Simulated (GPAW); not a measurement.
## Parallel or opposed? Fe layers across W(110)

How does the coupling of two Fe films through W change with the thickness of the spacer?

Method: PBE; plane waves with GPAW's PAW setups, scalar-relativistic, in GPAW 26.7.0.

## (1) Starting point

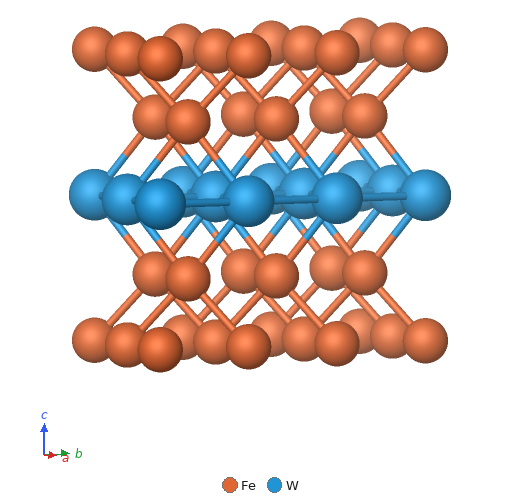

The starting structure, seen from the side, with the c axis up (iron orange, tungsten blue). 2×3×1 cells are drawn. Bonds to atoms that aren't drawn are left out. Some periodic images of atoms are drawn too.

The cell holds 5 atoms: 4 Fe and 1 W. Its edges and angles: a = 2.741 Å, b = 2.741 Å, c = 19.235 Å, α = 90.0°, β = 90.0°, γ = 109.5°. Model film: ideal sites on the in-plane mesh of the substrate or spacer, layer spacings from atomic volumes, unrelaxed, 12 Å of vacuum. Vacuum lies along c.

Structure file:

```cif
data_structure
_symmetry_space_group_name_H-M 'P 1'
_symmetry_Int_Tables_number 1
_cell_length_a 2.7410
_cell_length_b 2.7410
_cell_length_c 19.2354
_cell_angle_alpha 90.000
_cell_angle_beta 90.000
_cell_angle_gamma 109.471
_cell_volume 136.25
loop_
_atom_site_label
_atom_site_type_symbol
_atom_site_fract_x
_atom_site_fract_y
_atom_site_fract_z
_atom_site_occupancy
Fe1 Fe 0.00000 0.00000 0.31193 1
Fe2 Fe 0.50000 0.50000 0.39853 1
W3 W 0.00000 0.00000 0.50000 1
Fe4 Fe 0.50000 0.50000 0.60147 1
Fe5 Fe 0.00000 0.00000 0.68807 1
```

This is the thinnest of the films shown.

## (2) The first case, n = 1

This run shows input and output; the others differ in the layers and in the signs of the starting moments.

Contents of order1.py:

```python
import json
import numpy as np
from ase import Atoms
from ase.parallel import paropen, parprint
from gpaw import GPAW

atoms = Atoms(['Fe', 'Fe', 'W', 'Fe', 'Fe'],
    cell=[[1.5825, -2.237993, 0.0],
         [1.5825, 2.237993, 0.0],
         [0.0, 0.0, 19.235382]],
    scaled_positions=[[0.0, 0.0, 0.311925],
         [0.5, 0.5, 0.398531],
         [0.0, 0.0, 0.5],
         [0.5, 0.5, 0.601469],
         [0.0, 0.0, 0.688075]],
    pbc=True,
    magmoms=[2.6, 2.6, 0.0, 2.6, 2.6])
atoms.calc = GPAW(mode={'name': 'pw', 'ecut': 450},
    xc='PBE',
    kpts={'size': (20, 20, 1), 'gamma': True},
    occupations={'name': 'fermi-dirac', 'width': 0.05},
    convergence={'density': 1e-05, 'energy': 1e-05},
    maxiter=200,
    mixer={'name': 'pulay', 'beta': 0.03, 'nmaxold': 8, 'weight': 100},
    symmetry={'tolerance': 1e-4},
    txt='order1.txt')
e = atoms.get_potential_energy(force_consistent=True)
res = {'free_energy': e, 'energy_sigma0': atoms.get_potential_energy(), 'fermi_energy': atoms.calc.get_fermi_level()}
res['moments'] = atoms.get_magnetic_moments().tolist()
res['total'] = atoms.get_magnetic_moment()
parprint('site moments (muB):', np.round(res['moments'], 3))
parprint(f"total moment: {res['total']:.3f} muB")
parprint(f'free energy: {e:.6f} eV')
atoms.calc.write('order1.gpw')
with paropen('results.json', 'w') as f:
    json.dump(res, f)
```

Launch:

```bash
> OMP_NUM_THREADS=1 mpirun -n 4 gpaw python order1.py > order1.log
```

Numbers of over 12 decimals in the logs are rounded to 6 here.

Log:

```text
site moments (muB): [ 2.816  2.122 -0.162  2.122  2.816]
total moment: 9.890 muB
free energy: -44.708812 eV

--- order1.txt ---
Input parameters:
  mode=PW(ecut=450),
  convergence={'density': 1e-05, 'energy': 1e-05},
  kpts=MonkhorstPack(size=(20, 20, 1), gamma=True),
  maxiter=200,
  mixer=Pulay(name='pulay', nmaxold=8, beta=0.03, weight=100, sigma=0.015, g_ss=None),
  occupations=Occupations(name='fermi-dirac', width=0.05),
  symmetry=Symmetry(tolerance=0.0001),
  xc=XC(name='PBE')

Diagonalizing LCAO Hamiltonian
Converting LCAO to pw mode

       Fe

           Fe

       W

           Fe

       Fe

Atoms  # Å, Bohr magnetons
|   | symbol |        x |        y |         z |    initial magnetic moments |
|---|--------|----------|----------|-----------|-----------------------------|
| 0 |     Fe | 0.000000 | 0.000000 |  5.999997 | ( 0.0000,  0.0000,  2.6000) |
| 1 |     Fe | 1.582500 | 0.000000 |  7.665896 | ( 0.0000,  0.0000,  2.6000) |
| 2 |      W | 0.000000 | 0.000000 |  9.617691 | ( 0.0000,  0.0000,  0.0000) |
| 3 |     Fe | 1.582500 | 0.000000 | 11.569486 | ( 0.0000,  0.0000,  2.6000) |
| 4 |     Fe | 0.000000 | 0.000000 | 13.235385 | ( 0.0000,  0.0000,  2.6000) |

Number of symmetries: 8

BZ-sampling:
  Number of BZ points: 400
  Number of IBZ points: 111

  Monkhorst-Pack size: [20, 20, 1]
  Monkhorst-Pack shift: [0.025, 0.025, 0.0]

Plane wave coefficients: 2994
Cutoff: 450.000000 eV

Spin-components: 2 (collinear spins)
Bands:           38
Projectors:      30
Spin-degeneracy: 1
Datatype:        complex128

Parallelization:
  kpt:    4
  domain: 1
  band:   1

Density:
  Valence electrons: 46.0
  Components: 2
  Grid points: [14 14 96]
  Charge: 0.0  # |e|

Potential:
  Grid points: [14 14 96]

[... setups left out ...]
Reference energy: -577249.490055  # eV

convergence criteria:
- Maximum integral of absolute [dens]ity change: 1e-05 electrons / valence electron
- Maximum [total energy] change in last 3 cyles: 1e-05 eV / valence electron
- Maximum integral of absolute [eigenst]ate change: 4e-08 eV^2 / valence electron
maximum number of iterations: 200

SCF iterations
|iter     |      energy | eigst |  dens |  magmom |
|---------|-------------|-------|-------|---------|
|iter:   1|       0s |  -46.062121 | +0.27 |       | +10.4167|
|iter:   2|      10s |  -45.536359 | -1.52 | -0.84 | +10.3987|
|iter:   3|      19s |  -45.217472 | -2.30 | -0.94 | +10.3747|
|iter:   4|      28s |  -44.630676 | -1.65 | -0.98 | +10.3070|
|iter:   5|      37s |  -44.407423 | -1.53 | -1.07 | +10.2134|
|iter:   6|      46s |  -44.411089 | -2.55 | -1.22 | +10.2025|
|iter:   7|      55s |  -44.431307 | -2.96 | -1.24 | +10.1625|
|iter:   8|      64s |  -44.602808 | -1.89 | -1.29 |  +9.9886|
|iter:   9|      73s |  -44.607157 | -3.09 | -1.50 |  +9.9897|
|iter:  10|      82s |  -44.649952 | -2.34 | -1.51 |  +9.9212|
[... 24 iterations left out ...]
|iter:  35|     279s |  -44.690305c| -8.28c| -4.48 |  +9.8904|
|iter:  36|     283s |  -44.690305c| -8.72c| -4.48 |  +9.8903|
|iter:  37|     287s |  -44.690304c| -8.59c| -4.53 |  +9.8902|
|iter:  38|     291s |  -44.690304c| -8.41c| -4.60 |  +9.8901|
|iter:  39|     296s |  -44.690304c| -8.76c| -4.76 |  +9.8901|
|iter:  40|     300s |  -44.690304c| -8.79c| -4.82 |  +9.8901|
|iter:  41|     304s |  -44.690304c| -9.00c| -4.88 |  +9.8901|
|iter:  42|     308s |  -44.690304c| -9.09c| -4.93 |  +9.8902|
|iter:  43|     312s |  -44.690304c| -9.48c| -4.99 |  +9.8901|
|iter:  44|     316s |  -44.690304c| -8.56c| -5.02c|  +9.8901|

Converged in 44 steps
Energy contributions relative to reference atoms: (reference = -577249.490055)

Energy contributions:
  Kinetic:          40.784558
  Coulomb:         -36.670618
  Zero:              0.536933
  External:          0.000000
  Xc:              -49.322668
  Entropy:          -0.037017
  Spinorbit:         0.000000
  ----------------------------
  Free energy:     -44.708812
  Extrapolated:    -44.690304

dipole moment: (-27.193281, 0.000000, -0.000360)  # |e|*Ang

Total magnetic moment: (0.000000, 0.000000, 9.890065)

Local magnetic moments
|        x |        y |         z |
|----------|----------|-----------|
| 0.000000 | 0.000000 |  2.816307 |  # Fe   0
| 0.000000 | 0.000000 |  2.121774 |  # Fe   1
| 0.000000 | 0.000000 | -0.161985 |  # W    2
| 0.000000 | 0.000000 |  2.121774 |  # Fe   3
| 0.000000 | 0.000000 |  2.816307 |  # Fe   4

Fermi level: 3.000
Eigenvalues  # (at kpt = [-0.000, -0.000, 0.000])
| band index |      eig [eV] | occ [0-1] |      eig [eV] | occ [0-1] |
|------------|---------------|-----------|---------------|-----------|
|          0 |       -70.728 |     1.000 |       -70.800 |     1.000 |
|        ... |               |           |               |           |
|         16 |         0.700 |     1.000 |         2.792 |     0.984 |
|         17 |         0.951 |     1.000 |         2.865 |     0.937 |
|         18 |         1.070 |     1.000 |         3.148 |     0.050 |
|         19 |         1.100 |     1.000 |         3.350 |     0.001 |
[...]
|         29 |         2.527 |     1.000 |         4.537 |     0.000 |
|         30 |         3.961 |     0.000 |         4.729 |     0.000 |
|         31 |         4.910 |     0.000 |         5.545 |     0.000 |
|        ... |               |           |               |           |
|         37 |         9.557 |     0.000 |         9.830 |     0.000 |

No gap
No difference between direct/indirect transitions
```

Elapsed: 5.5 min, on 4 MPI ranks of Arm Neoverse V1, shared host; peak memory 1.2 GiB; 22 min of CPU time.

Spin moment in the augmentation sphere by atom:

| atom | spin moment in the augmentation sphere (μB) |
| --- | --- |
| Fe1 | 2.82 |
| Fe2 | 2.12 |
| W3 | -0.16 |
| Fe4 | 2.12 |
| Fe5 | 2.82 |

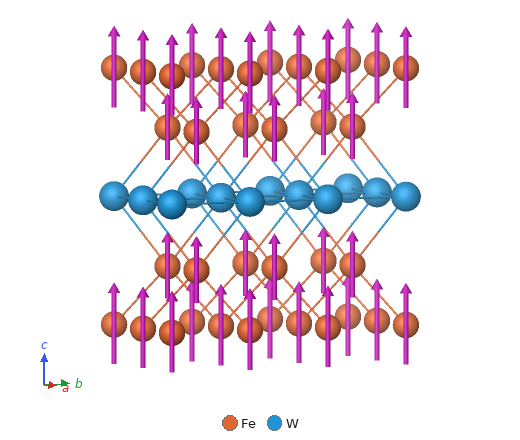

Spin moment in the augmentation sphere as arrows, the longest 2.82 μB. Up and down stand for the sign. Arrows give size and sign along the axis of quantisation, drawn up and down the page. Bonds to atoms that aren't drawn are left out. 2×3×1 cells are drawn. Some periodic images of atoms are drawn too.

## (3) The series

Both alignments use one cell and one 20×20×1 mesh; energies are free energies at a smearing of 0.05 eV. With an energy per area of −J m1·m2 for the films' unit vectors, J = (E_opposed − E_parallel) / 2A; A = 7.083 Å², and 1 meV/Å² is 16.022 mJ/m².

| n | parallel (eV) | opposed (eV) | opposed less parallel (meV) | J (mJ/m²) | Fe moment at the interface, parallel (μB) | largest W moment, parallel (μB) |
| --- | --- | --- | --- | --- | --- | --- |
| 1 | -44.7088 | -44.6645 | +44.35 | +50.16 | 2.12 | -0.16 |
| 2 | -56.2956 | -56.2986 | -2.94 | -3.33 | 2.11 | -0.07 |
| 3 | -67.8928 | -67.8833 | +9.55 | +10.80 | 2.08 | -0.10 |
| 5 | -91.0626 | -91.0650 | -2.40 | -2.71 | 2.08 | -0.10 |

```
n = 3: J = +9.55 meV / (2 × 7.083 Å²) × 16.022 = +10.80 mJ/m²
```

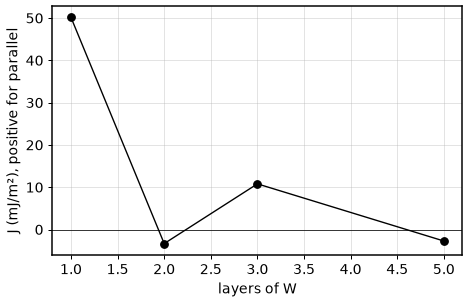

Coupling of the Fe films against the thickness of the W spacer.

## (4) What came out

```
strongest coupling                       : +50.16 mJ/m² at n = 1
opposed alignment lower by over 1 meV at : n = 2, 5
changes of sign among values over 1 meV  : 3
```

The films prefer opposed alignment at n = 2 and 5; the coupling is strongest at n = 1 and changes sign 3 times over the thicknesses shown. Differences under about 1 meV are not resolved: mesh and smearing were not tested, and they matter more as the spacer grows. Ideal, flat, unrelaxed interfaces usually couple far more strongly than grown samples. Spin–orbit coupling and non-collinear alignments are left out. The series lacks n = 4 (not run, not finished or withheld); trends and counts hold for the rows shown.

[Logs and program files are shortened in this print: banners, set-up blocks, solver, clock and traceback lines can be left out without a mark of their own.]

[Logs are printed without paths, hosts, clocks, repeated set-up lines and the standing remarks that a program may print on its own settings, such as how far it seeks lower states.]

[Hosts, paths, dates, database ids (printed as entryN), source tags and the programs' standing remarks are cut or masked in the printed files.]

[Where a cell is said to come from a database of computed structures, the database is the Materials Project.]
